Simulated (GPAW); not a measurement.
# Work function of a 8-layer slab of Ta(100) at several levels

Aim: the work function of both faces of a 8-layer slab of Ta(100), and its spread over functionals and bases.

Calculated with GPAW 26.7.0; GPAW, PAW setups; slab in vacuum, relaxation, in the first sound run; inputs show where later runs differ.

## 1. The structure

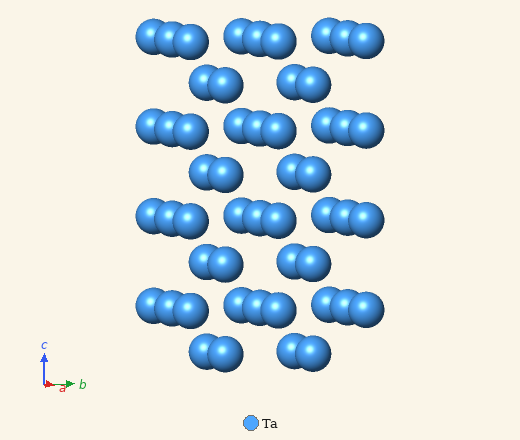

Start, viewed from the side, with the c axis up; tantalum blue. 2×2×1 cells are drawn. Some periodic images of atoms are drawn too.

The cell holds 8 atoms: 8 Ta. Cell: a = 3.310 Å, b = 3.310 Å, c = 25.585 Å, α = 90.0°, β = 90.0°, γ = 90.0°. Vacuum lies along c.

## 2. Relaxation

Forces are removed first; all later runs use this geometry. The lowest 4 atoms are held at bulk positions and keep their forces.

File run.py:

```python
import json
import numpy as np
from ase import Atoms
from ase.constraints import FixAtoms
from ase.optimize import BFGS
from gpaw import GPAW, PW

slab = Atoms(
    ['Ta', 'Ta', 'Ta', 'Ta', 'Ta', 'Ta', 'Ta', 'Ta'],
    positions=[
        [1.65500, 1.65500, 7.00000],
        [0.00000, 0.00000, 8.65500],
        [1.65500, 1.65500, 10.31000],
        [0.00000, 0.00000, 11.96500],
        [1.65500, 1.65500, 13.62000],
        [0.00000, 0.00000, 15.27500],
        [1.65500, 1.65500, 16.93000],
        [0.00000, 0.00000, 18.58500]],
    cell=[[3.31, 0.0, 0.0], [0.0, 3.31, 0.0], [0.0, 0.0, 25.585]],
    pbc=[True, True, False])

slab.calc = GPAW(mode=PW(400), xc='PBE', kpts={'size': (10, 10, 1), 'gamma': True},
                 occupations={'name': 'fermi-dirac', 'width': 0.1}, nbands='160%',
                 convergence={'density': 1e-05}, maxiter=200,
                 poissonsolver={'dipolelayer': 'xy'},
                 symmetry={'tolerance': 1e-3, 'extra_ids': [1, 1, 1, 1, 0, 0, 0, 0]}, txt='slab.txt')
result = {}
slab.set_constraint(FixAtoms([0, 1, 2, 3]))
path = []
opt = BFGS(slab, maxstep=0.2)
opt.attach(lambda: path.append((slab.get_potential_energy(), slab.positions.tolist(), slab.get_forces().tolist())))
result['relaxed'] = bool(opt.run(fmax=0.03, steps=40))
result['path'] = path
energy = slab.get_potential_energy()
fermi = slab.calc.get_fermi_level()
v = slab.calc.get_electrostatic_potential().mean((0, 1)) - fermi
n = slab.calc.get_pseudo_density().mean((0, 1))
L = slab.cell[2, 2]
z = np.arange(len(v)) * L / len(v)
low, high = slab.positions[:, 2].min(), slab.positions[:, 2].max()
below, above = np.interp([low - 4.8, high + 4.8], z, v)
slopes = [np.interp(x, z, np.gradient(v, z)) for x in (low - 4.8, high + 4.8)]
eps = np.array([[slab.calc.get_eigenvalues(k, s) for k in range(len(slab.calc.get_ibz_k_points()))]
                for s in range(slab.calc.get_number_of_spins())]) - fermi
top, bottom = eps[eps < 0].max(), eps[eps > 0].min()
dipole = slab.get_dipole_moment()[2]
print(f'energy {energy:.4f} eV, Fermi level {fermi:.4f} eV, dipole {dipole:.5f} e A')
print(f'potential 4.8 A off the faces, from the Fermi level: lower {below:.4f} eV, upper {above:.4f} eV')
print(f'slope of the potential there: lower {slopes[0]:.5f}, upper {slopes[1]:.5f} eV/A')
print(f'nearest levels on the mesh: {top:.4f} and {bottom:.4f} eV')
print('magnetic moment', round(slab.get_magnetic_moment(), 3))
result.update(energy=energy, fermi=fermi, dipole=dipole, below=below, above=above, slopes=slopes, edges=[top, bottom],
              z=z.tolist(), v=v.tolist(), n=n.tolist(), positions=slab.positions.tolist(),
              forces=slab.get_forces(apply_constraint=False).tolist(), moments=slab.get_magnetic_moments().tolist())
json.dump(result, open('result.json', 'w'))
```

On the command line:

```sh
$ OMP_NUM_THREADS=1 OPENBLAS_NUM_THREADS=1 python run.py
```

Output:

```text
Step          Energy          fmax
BFGS:    0      -75.326777        1.237013
BFGS:    1      -75.368830        1.067715
BFGS:    2      -75.451543        0.473207
BFGS:    3      -75.456893        0.237960
BFGS:    4      -75.458888        0.178386
BFGS:    5      -75.462735        0.060718
BFGS:    6      -75.462888        0.057776
BFGS:    7      -75.463125        0.037825
BFGS:    8      -75.463203        0.033612
BFGS:    9      -75.463256        0.035202
BFGS:   10      -75.463324        0.045660
BFGS:   11      -75.463446        0.052057
BFGS:   12      -75.463609        0.045017
BFGS:   13      -75.463770        0.022277
energy -75.3275 eV, Fermi level 4.4179 eV, dipole 0.01069 e A
potential 4.8 A off the faces, from the Fermi level: lower 3.9902 eV, upper 3.8098 eV
slope of the potential there: lower -0.00362, upper 0.00342 eV/A
nearest levels on the mesh: -0.0158 and 0.0055 eV
magnetic moment 0.0
```

Wall time 26 min (1 thread of Intel Xeon 6975P-C (Granite Rapids), shared host); peak memory 0.37 GiB.

Step by step:

```tsv
step	energy less that of the first step (eV)	largest force (eV/Å)
1	0.0000	1.2370
2	-0.0434	1.0677
3	-0.1319	0.4732
4	-0.1366	0.2380
5	-0.1385	0.1784
6	-0.1426	0.0607
7	-0.1428	0.0578
8	-0.1431	0.0378
9	-0.1431	0.0336
10	-0.1432	0.0352
11	-0.1432	0.0457
12	-0.1434	0.0521
13	-0.1436	0.0450
14	-0.1439	0.0223
```

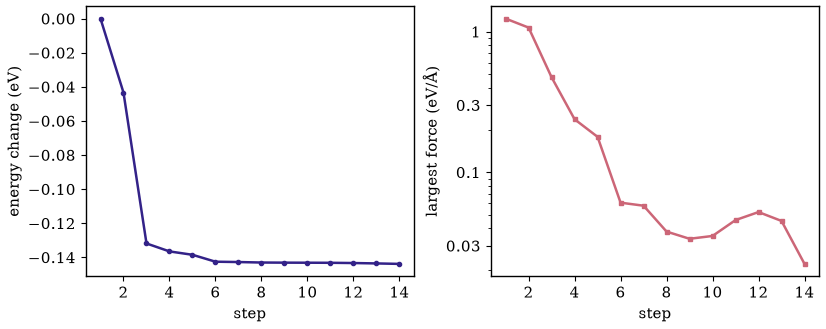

Energy and largest force along the relaxation.

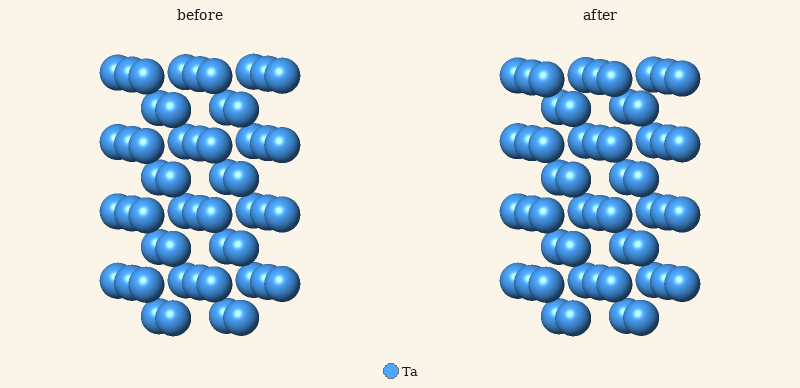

Before and after, at one scale.

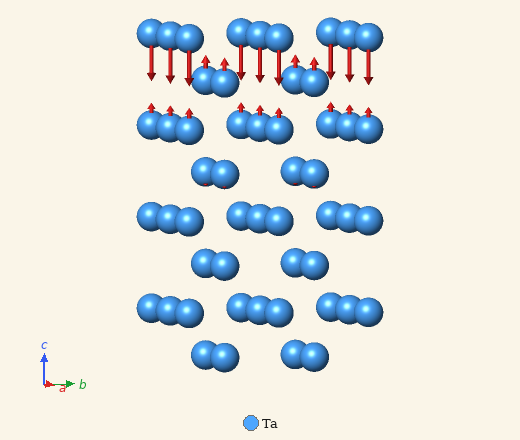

Displacements in the relaxation, exaggerated; the longest in the cell stands for 0.14 Å. 2×2×1 cells are drawn. Some periodic images of atoms are drawn too.

The atoms that moved most (Å):

```tsv
atom	dx	dy	dz	length
Ta8	0.000	0.000	-0.137	0.137
Ta7	0.000	0.000	0.052	0.052
Ta6	0.000	0.000	0.040	0.040
Ta5	0.000	0.000	-0.009	0.009
```

The relaxed structure:

```
Ta
1.0
     3.31000    0.00000    0.00000
     0.00000    3.31000    0.00000
     0.00000    0.00000   25.58500
Ta
8
Direct
  0.50000 0.50000 0.27360
  0.00000 0.00000 0.33828
  0.50000 0.50000 0.40297
  0.00000 0.00000 0.46766
  0.50000 0.50000 0.53198
  0.00000 0.00000 0.59859
  0.50000 0.50000 0.66375
  0.00000 0.00000 0.72104
```

This step gave:

```yaml
dipole_along_the_normal: 0.01069 e·Å
levels_nearest_the_fermi_level_on_the_mesh: -0.01577, 0.005454 eV from the Fermi level
upper_work_function: 3.810 eV
lower_work_function: 3.990 eV
```

The electrostatic potential energy of an electron (without an applied field's), less the Fermi level, planar mean oscillates, so the rows of the table below give means over windows of 1.65 Å about each position, cut where the curve ends. Its maxima inside the range that stand out by 2 % of the span (Å: eV): 7.9: -6.96, 9.5: -6.86, 11.1: -6.86, 12.8: -6.85, 14.5: -6.18, 16.2: -6.79, 17.7: -9.82. Its minima: 7.0: -17.6, 8.6: -17.2, 10.3: -17.1, 11.9: -17.0, 13.6: -17.0, 15.4: -17.2, 17.0: -17.3, 18.4: -17.8.

Electrostatic potential energy of an electron (without an applied field's), less the Fermi level, planar mean against z; means over each step:

```tsv
z (Å)	electrostatic potential energy of an electron (without an applied field's), less the Fermi level, planar mean (eV)
0.82	3.98
2.47	3.99
4.12	3.83
5.77	-0.701
7.42	-12.0
9.07	-11.8
10.72	-11.8
12.37	-11.7
14.02	-11.4
15.67	-11.7
17.32	-13.4
18.97	-8.51
20.62	3.18
22.27	3.79
23.92	3.81
```

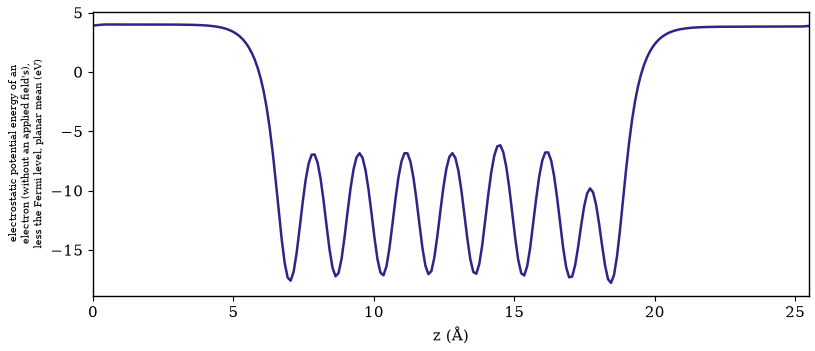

Electrostatic potential energy of an electron (without an applied field's), less the Fermi level, planar mean against z.

The pseudo valence density, planar mean oscillates, so the rows of the table below give means over windows of 1.71 Å about each position, cut where the curve ends. Its maxima inside the range that stand out by 2 % of the span (Å: e/Å³): 7.0: 1.09, 8.7: 1.09, 10.2: 1.10, 11.9: 1.12, 13.6: 1.11, 15.4: 1.11, 17.1: 1.12, 18.3: 1.07. Its minima: 7.9: 0.424, 9.4: 0.422, 11.1: 0.410, 12.8: 0.412, 14.5: 0.385, 16.2: 0.407, 17.7: 0.523.

The pseudo valence density, planar mean by z; means over each step:

```tsv
z (Å)	pseudo valence density, planar mean (e/Å³)
0.85	4.1e-6
2.56	1.6e-4
4.28	0.00547
5.98	0.248
7.70	0.722
9.41	0.727
11.12	0.728
12.82	0.733
14.54	0.699
16.25	0.725
17.96	0.804
19.66	0.156
21.38	0.00337
23.09	9.4e-5
```

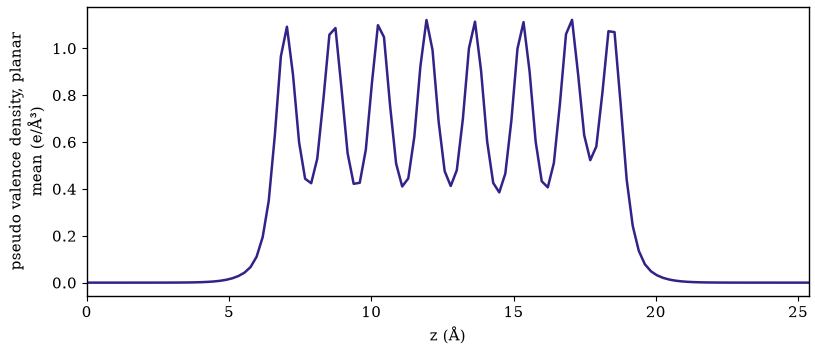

Pseudo valence density, planar mean, plotted against z.

The relaxation lowered the energy of the cell by 0.144 eV (energies extrapolated to zero smearing; the optimiser's log prints free energies). The largest force left on a free atom is 0.022 eV/Å.

## 3. Plane waves, PBE

With the geometry fixed, the planar mean of the potential gives the vacuum level on each side.

This step: GPAW, PAW setups; slab in vacuum (GPAW 26.7.0).

run.py: that of step 2 with these lines changed.

```diff
@@ -3,4 +3,2 @@
 from ase import Atoms
-from ase.constraints import FixAtoms
-from ase.optimize import BFGS
 from gpaw import GPAW, PW
@@ -14,6 +12,6 @@
         [0.00000, 0.00000, 11.96500],
-        [1.65500, 1.65500, 13.62000],
-        [0.00000, 0.00000, 15.27500],
-        [1.65500, 1.65500, 16.93000],
-        [0.00000, 0.00000, 18.58500]],
+        [1.65500, 1.65500, 13.61071],
+        [-0.00000, -0.00000, 15.31492],
+        [1.65500, 1.65500, 16.98202],
+        [-0.00000, 0.00000, 18.44788]],
     cell=[[3.31, 0.0, 0.0], [0.0, 3.31, 0.0], [0.0, 0.0, 25.585]],
@@ -25,10 +23,4 @@
                  poissonsolver={'dipolelayer': 'xy'},
-                 symmetry={'tolerance': 1e-3, 'extra_ids': [1, 1, 1, 1, 0, 0, 0, 0]}, txt='slab.txt')
+                 symmetry={'tolerance': 1e-3}, txt='slab.txt')
 result = {}
-slab.set_constraint(FixAtoms([0, 1, 2, 3]))
-path = []
-opt = BFGS(slab, maxstep=0.2)
-opt.attach(lambda: path.append((slab.get_potential_energy(), slab.positions.tolist(), slab.get_forces().tolist())))
-result['relaxed'] = bool(opt.run(fmax=0.03, steps=40))
-result['path'] = path
 energy = slab.get_potential_energy()
```

Output:

```text
energy -75.3275 eV, Fermi level 4.4179 eV, dipole 0.01080 e A
potential 4.8 A off the faces, from the Fermi level: lower 3.9901 eV, upper 3.8097 eV
slope of the potential there: lower -0.00363, upper 0.00343 eV/A
nearest levels on the mesh: -0.0158 and 0.0054 eV
magnetic moment 0.0
```

The job ended after 2.9 min (1 thread; peak memory 0.36 GiB).

Numbers from this step:

| Item | Value |
| --- | --- |
| dipole along the normal | 0.01080 e·Å |
| levels nearest the Fermi level on the mesh | -0.01578, 0.005446 eV from the Fermi level |

The electrostatic potential energy of an electron (without an applied field's), less the Fermi level, planar mean oscillates, so the rows of the table below give means over windows of 1.65 Å about each position, cut where the curve ends. Its maxima inside the range that stand out by 2 % of the span (Å: eV): 7.9: -6.96, 9.5: -6.86, 11.1: -6.86, 12.8: -6.85, 14.5: -6.18, 16.2: -6.79, 17.7: -9.82. Its minima: 7.0: -17.6, 8.6: -17.2, 10.3: -17.1, 11.9: -17.0, 13.6: -17.0, 15.4: -17.2, 17.0: -17.3, 18.4: -17.8.

Electrostatic potential energy of an electron (without an applied field's), less the Fermi level, planar mean against z; means over each step:

```tsv
z (Å)	electrostatic potential energy of an electron (without an applied field's), less the Fermi level, planar mean (eV)
0.82	3.98
2.47	3.99
4.12	3.83
5.77	-0.700
7.42	-12.0
9.07	-11.8
10.72	-11.8
12.37	-11.7
14.02	-11.4
15.67	-11.7
17.32	-13.4
18.97	-8.51
20.62	3.18
22.27	3.79
23.92	3.81
```

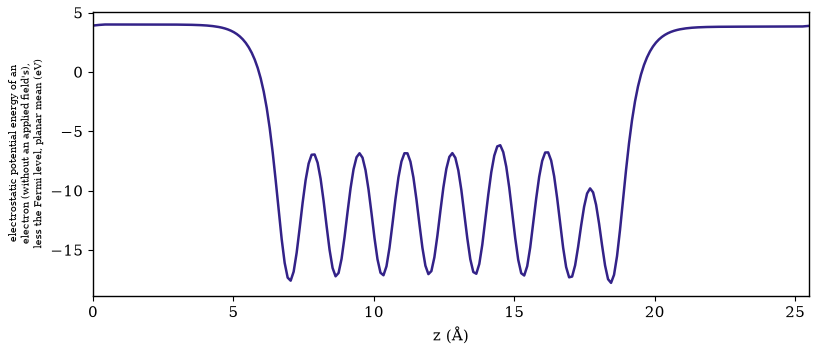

Electrostatic potential energy of an electron (without an applied field's), less the Fermi level, planar mean against z.

The pseudo valence density, planar mean oscillates, so the rows of the table below give means over windows of 1.71 Å about each position, cut where the curve ends. Its maxima inside the range that stand out by 2 % of the span (Å: e/Å³): 7.0: 1.09, 8.7: 1.09, 10.2: 1.10, 11.9: 1.12, 13.6: 1.11, 15.4: 1.11, 17.1: 1.12, 18.3: 1.07. Its minima: 7.9: 0.424, 9.4: 0.422, 11.1: 0.410, 12.8: 0.412, 14.5: 0.385, 16.2: 0.407, 17.7: 0.523.

Table of pseudo valence density, planar mean by z; means over each step:

```tsv
z (Å)	pseudo valence density, planar mean (e/Å³)
0.85	4.1e-6
2.56	1.6e-4
4.28	0.00547
5.98	0.248
7.70	0.722
9.41	0.727
11.12	0.728
12.82	0.733
14.54	0.699
16.25	0.725
17.96	0.804
19.66	0.156
21.38	0.00337
23.09	9.4e-5
```

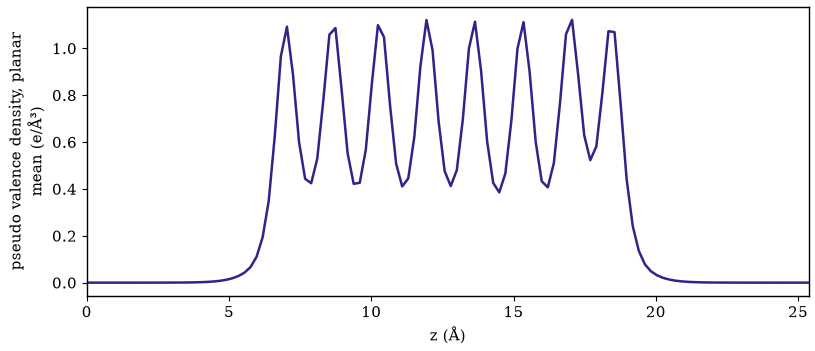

Pseudo valence density, planar mean, plotted against z.

Force by atom:

```tsv
atom	x (eV/Å)	y (eV/Å)	z (eV/Å)	size
Ta1	0.00	0.00	1.26	1.26
Ta2	0.00	0.00	-1.27	1.27
Ta3	0.00	0.00	-0.36	0.36
Ta4	0.00	0.00	0.37	0.37
Ta5	0.00	0.00	-0.02	0.02
Ta6	0.00	0.00	0.01	0.01
Ta7	0.00	0.00	0.02	0.02
Ta8	0.00	0.00	-0.02	0.02
```

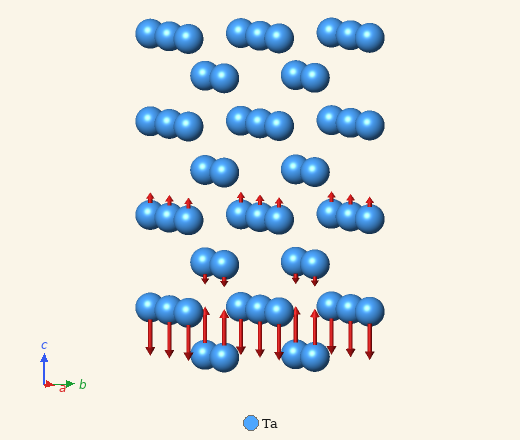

Force as arrows, the longest 1.27 eV/Å. 2×2×1 cells are drawn. Some periodic images of atoms are drawn too.

The potential is flat to 0.004 eV/Å where it is read, so the vacuum is wide enough.

## 4. Self-consistent run: xc = "revPBE"

The same geometry under revPBE, to see how far the functional moves the levels against the vacuum.

run.py: that of step 3 with these lines changed.

```diff
@@ -19,3 +19,3 @@
 
-slab.calc = GPAW(mode=PW(400), xc='PBE', kpts={'size': (10, 10, 1), 'gamma': True},
+slab.calc = GPAW(mode=PW(400), xc='revPBE', kpts={'size': (10, 10, 1), 'gamma': True},
                  occupations={'name': 'fermi-dirac', 'width': 0.1}, nbands='160%',
```

Output:

```text
energy -72.3318 eV, Fermi level 4.5077 eV, dipole 0.01153 e A
potential 4.8 A off the faces, from the Fermi level: lower 3.8768 eV, upper 3.6843 eV
slope of the potential there: lower -0.00391, upper 0.00372 eV/A
nearest levels on the mesh: -0.0043 and 0.0063 eV
magnetic moment 0.0
```

Wall time 2.8 min (1 thread); peak memory 0.36 GiB.

Numbers from this step:

* dipole along the normal: 0.01153 e·Å
* levels nearest the Fermi level on the mesh: -0.004325, 0.006346 eV from the Fermi level
* upper work function: 3.684 eV
* lower work function: 3.877 eV

The electrostatic potential energy of an electron (without an applied field's), less the Fermi level, planar mean oscillates, so the rows of the table below give means over windows of 1.65 Å about each position, cut where the curve ends. Its maxima inside the range that stand out by 2 % of the span (Å: eV): 7.9: -7.04, 9.5: -6.94, 11.1: -6.94, 12.8: -6.92, 14.5: -6.26, 16.2: -6.86, 17.7: -9.90. Its minima: 7.0: -17.7, 8.6: -17.3, 10.3: -17.2, 11.9: -17.1, 13.6: -17.1, 15.4: -17.2, 17.0: -17.4, 18.4: -17.8.

The electrostatic potential energy of an electron (without an applied field's), less the Fermi level, planar mean by z; means over each step:

```tsv
z (Å)	electrostatic potential energy of an electron (without an applied field's), less the Fermi level, planar mean (eV)
0.82	3.87
2.47	3.87
4.12	3.72
5.77	-0.789
7.42	-12.1
9.07	-11.9
10.72	-11.8
12.37	-11.8
14.02	-11.4
15.67	-11.8
17.32	-13.4
18.97	-8.58
20.62	3.06
22.27	3.67
23.92	3.69
```

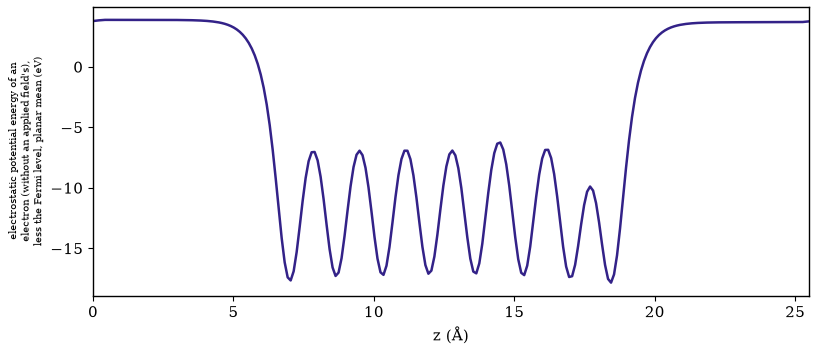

Electrostatic potential energy of an electron (without an applied field's), less the Fermi level, planar mean against z.

The pseudo valence density, planar mean oscillates, so the rows of the table below give means over windows of 1.71 Å about each position, cut where the curve ends. Its maxima inside the range that stand out by 2 % of the span (Å: e/Å³): 7.0: 1.09, 8.7: 1.09, 10.2: 1.10, 11.9: 1.12, 13.6: 1.11, 15.4: 1.11, 17.1: 1.12, 18.3: 1.07. Its minima: 7.9: 0.424, 9.4: 0.421, 11.1: 0.410, 12.8: 0.412, 14.5: 0.384, 16.2: 0.406, 17.7: 0.522.

Table of pseudo valence density, planar mean by z; means over each step:

```tsv
z (Å)	pseudo valence density, planar mean (e/Å³)
0.85	4.5e-6
2.56	1.6e-4
4.28	0.00541
5.98	0.248
7.70	0.722
9.41	0.727
11.12	0.728
12.82	0.733
14.54	0.699
16.25	0.725
17.96	0.804
19.66	0.156
21.38	0.00331
23.09	9.5e-5
```

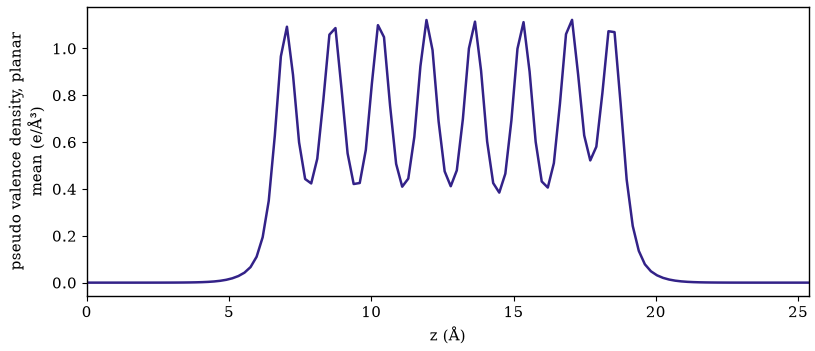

Pseudo valence density, planar mean against z.

Force by atom:

```tsv
atom	x (eV/Å)	y (eV/Å)	z (eV/Å)	size
Ta1	0.00	0.00	1.09	1.09
Ta2	0.00	0.00	-1.27	1.27
Ta3	0.00	0.00	-0.36	0.36
Ta4	0.00	0.00	0.36	0.36
Ta5	0.00	0.00	0.00	0.00
Ta6	0.00	0.00	0.00	0.00
Ta7	0.00	0.00	0.00	0.00
Ta8	0.00	0.00	0.17	0.17
```

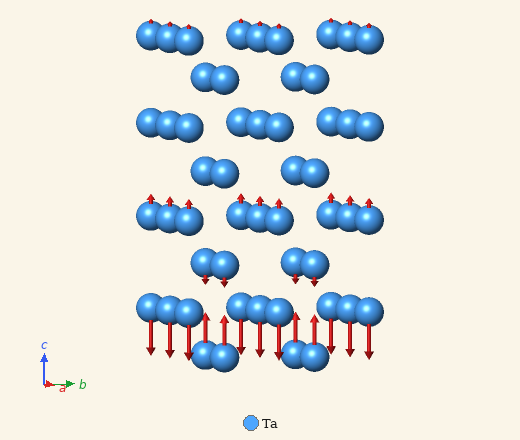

Force as arrows, the longest 1.27 eV/Å. 2×2×1 cells are drawn. Some periodic images of atoms are drawn too.

The upper face's work function is 3.684 eV, against 3.810 eV in the first plane-wave PBE run at this geometry.

[end of part 1 of 2]

[Logs are printed without paths, hosts, clocks, repeated set-up lines and the standing remarks that a program may print on its own settings, such as how far it seeks lower states.]

[Hosts, paths, dates, database ids (printed as entryN), source tags and the programs' standing remarks are cut or masked in the printed files.]
